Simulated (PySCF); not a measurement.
**What a change does: NMR shielding calculation on C$_{2}$H$_{6}$BNSi**

System: C$_{2}$H$_{6}$BNSi, SMILES C#CBN[SiH3].
Method of run A: GIAO PBE0/6-31G* NMR shielding, non-relativistic, gas phase (PySCF 2.14.0).

The geometry comes from this level: PBE0-D3(BJ)/def2-SVP. Text and figures count atoms from 1; the logs count them from 0 in places.

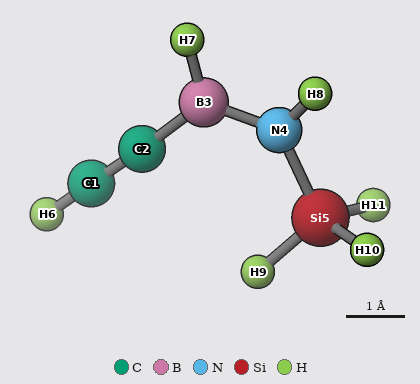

**Figure 1.** The input geometry (ball-and-stick view, seen at a tilt; atoms are numbered from 1 in the order of the input).

## Input file, run A
```
{"job": {"kind": "nmr", "xc": "PBE0", "basis": "6-31G*", "pop": true}, "charge": 0, "multiplicity": 1}
C      2.416967    -0.818247     0.805806
C      1.643008     0.020440     0.379847
B      0.712910     1.120628    -0.147036
N     -0.649574     0.888173    -0.405011
Si    -1.588765    -0.592968    -0.218338
H      3.095081    -1.562369     1.182995
H      1.163366     2.226987    -0.344418
H     -1.165232     1.698313    -0.737737
H     -0.655923    -1.739994    -0.077370
H     -2.450311    -0.759703    -1.427476
H     -2.484212    -0.505601     0.974974
```

The first line tells a small driver script what to run in PySCF; the rest is the geometry in Å.

Launched with:
```bash
OMP_NUM_THREADS=1 python <driver script> task.json out
```

Hardware: 1 CPU thread, shared host.

## Output (run A)
```
coarse grid: 9664 points
cycle   1  E = -448.5542158844  dE =  2.986e-01  |g| = 4.270e-01  |ddm| = 3.115e+00
cycle   2  E = -448.5286332194  dE =  2.558e-02  |g| = 5.374e-01  |ddm| = 8.491e-01
cycle   3  E = -448.5940119001  dE = -6.538e-02  |g| = 1.687e-01  |ddm| = 5.406e-01
cycle   4  E = -448.6013727775  dE = -7.361e-03  |g| = 4.016e-02  |ddm| = 1.606e-01
cycle   5  E = -448.6016933322  dE = -3.206e-04  |g| = 1.914e-02  |ddm| = 4.392e-02
cycle   6  E = -448.6017868068  dE = -9.347e-05  |g| = 1.550e-03  |ddm| = 1.674e-02
cycle   7  E = -448.6017874787  dE = -6.719e-07  |g| = 4.726e-04  |ddm| = 2.051e-03
final grid: 88776 points
cycle   8  E = -448.5548069685  dE = -1.400e-05  |g| = 6.039e-03  |ddm| = 1.908e-02
cycle   9  E = -448.5548007472  dE =  6.221e-06  |g| = 8.229e-03  |ddm| = 1.101e-02
cycle  10  E = -448.5548157499  dE = -1.500e-05  |g| = 1.039e-03  |ddm| = 6.108e-03
cycle  11  E = -448.5548160534  dE = -3.035e-07  |g| = 1.852e-04  |ddm| = 1.119e-03
cycle  12  E = -448.5548160562  dE = -2.766e-09  |g| = 1.588e-04  |ddm| = 2.760e-04
cycle  13  E = -448.5548160628  dE = -6.604e-09  |g| = 1.559e-05  |ddm| = 1.277e-04
cycle  14  E = -448.5548160629  dE = -5.593e-11  |g| = 4.965e-06  |ddm| = 1.984e-05
converged SCF energy = -448.5548160629

GIAO shielding tensors (ppm)
atom      isotropic    diamagn.    paramagn.     s11        s22        s33       span
  0 C       96.110     274.681    -178.571     37.762     44.225    206.344    168.581
  1 C      113.340     252.111    -138.771     23.515     24.740    291.766    268.251
  2 B       80.727     201.619    -120.892     50.623     66.785    124.771     74.148
  3 N      167.819     319.145    -151.326     63.247    189.101    251.108    187.861
  4 Si     441.997     881.802    -439.805    414.882    422.677    488.432     73.550
  5 H       28.953      30.512      -1.560     25.460     25.907     35.491     10.031
  6 H       26.881      28.663      -1.781     25.255     27.155     28.234      2.979
  7 H       28.544      28.592      -0.048     22.994     28.113     34.525     11.531
  8 H       26.401      31.081      -4.679     22.817     26.819     29.569      6.751
  9 H       27.141      29.032      -1.891     23.928     25.542     31.953      8.026
 10 H       27.071      29.328      -2.257     23.876     25.305     32.032      8.156
```

The input of run B differs as follows (lines with − go, lines with + come):
```diff
-"basis": "6-31G*"
+"basis": "cc-pVDZ"
```

Predict how the results change.

The total energy of run B is 19.0 kcal/mol lower, which measures the change of settings and not a stability. The HOMO goes from −7.55 to −7.71 eV. The LUMO goes from −0.62 to −0.82 eV. The dipole moment goes from 1.11 to 1.16 D. Of all shieldings, the largest change is that of Si5, by +24.1 ppm. The number of SCF iterations is the same. The basis functions go from 86 to 104.

## Output (run B)
```
coarse grid: 9664 points
cycle   1  E = -448.5279814217  dE =  3.295e-01  |g| = 4.051e-01  |ddm| = 6.365e+00
cycle   2  E = -448.4997846347  dE =  2.820e-02  |g| = 5.311e-01  |ddm| = 1.535e+00
cycle   3  E = -448.5642545035  dE = -6.447e-02  |g| = 1.587e-01  |ddm| = 8.154e-01
cycle   4  E = -448.5708033073  dE = -6.549e-03  |g| = 3.886e-02  |ddm| = 2.403e-01
cycle   5  E = -448.5711017289  dE = -2.984e-04  |g| = 1.886e-02  |ddm| = 6.591e-02
cycle   6  E = -448.5711934184  dE = -9.169e-05  |g| = 1.600e-03  |ddm| = 2.951e-02
cycle   7  E = -448.5711941751  dE = -7.568e-07  |g| = 4.666e-04  |ddm| = 4.335e-03
final grid: 88776 points
cycle   8  E = -448.5851005226  dE = -1.369e-05  |g| = 6.021e-03  |ddm| = 4.725e-02
cycle   9  E = -448.5850938758  dE =  6.647e-06  |g| = 8.317e-03  |ddm| = 2.146e-02
cycle  10  E = -448.5851093298  dE = -1.545e-05  |g| = 1.136e-03  |ddm| = 1.164e-02
cycle  11  E = -448.5851096812  dE = -3.514e-07  |g| = 2.634e-04  |ddm| = 2.174e-03
cycle  12  E = -448.5851096938  dE = -1.258e-08  |g| = 1.604e-04  |ddm| = 5.026e-04
cycle  13  E = -448.5851097004  dE = -6.654e-09  |g| = 1.603e-05  |ddm| = 1.953e-04
cycle  14  E = -448.5851097005  dE = -6.912e-11  |g| = 4.713e-06  |ddm| = 4.221e-05
converged SCF energy = -448.5851097005

GIAO shielding tensors (ppm)
atom      isotropic    diamagn.    paramagn.     s11        s22        s33       span
  0 C       94.574     263.511    -168.937     36.407     43.059    204.255    167.848
  1 C      111.189     255.526    -144.338     18.857     22.573    292.136    273.279
  2 B       79.281     206.107    -126.826     47.743     65.173    124.927     77.185
  3 N      165.464     301.621    -136.157     54.124    187.514    254.754    200.630
  4 Si     466.091     881.975    -415.884    440.942    445.258    512.073     71.132
  5 H       28.201      33.085      -4.885     24.523     25.050     35.029     10.506
  6 H       26.261      28.910      -2.649     24.404     26.666     27.714      3.309
  7 H       27.463      28.559      -1.097     22.107     27.322     32.959     10.852
  8 H       26.008      30.757      -4.750     22.383     26.398     29.242      6.859
  9 H       26.729      28.832      -2.103     23.427     24.973     31.788      8.361
 10 H       26.648      29.152      -2.503     23.372     24.712     31.861      8.489
```

## The two runs side by side

```csv
quantity,run A,run B
outcome,converged,converged
total energy (hartree),−448.554816,−448.585110
HOMO (eV),−7.55,−7.71
LUMO (eV),−0.62,−0.82
dipole moment (D),1.11,1.16
shielding of C1 (ppm),96.1,94.6
shielding of C2 (ppm),113.3,111.2
shielding of B3 (ppm),80.7,79.3
shielding of N4 (ppm),167.8,165.5
shielding of Si5 (ppm),442.0,466.1
shielding of H6 (ppm),29.0,28.2
shielding of H8 (ppm),28.5,27.5
SCF iterations,14,14
basis functions,86,104
wall time (shared host),6.9 s,8.9 s
```

Hardware used for the timed runs behind this: one thread of Arm Neoverse V1. The machines were shared with other jobs.
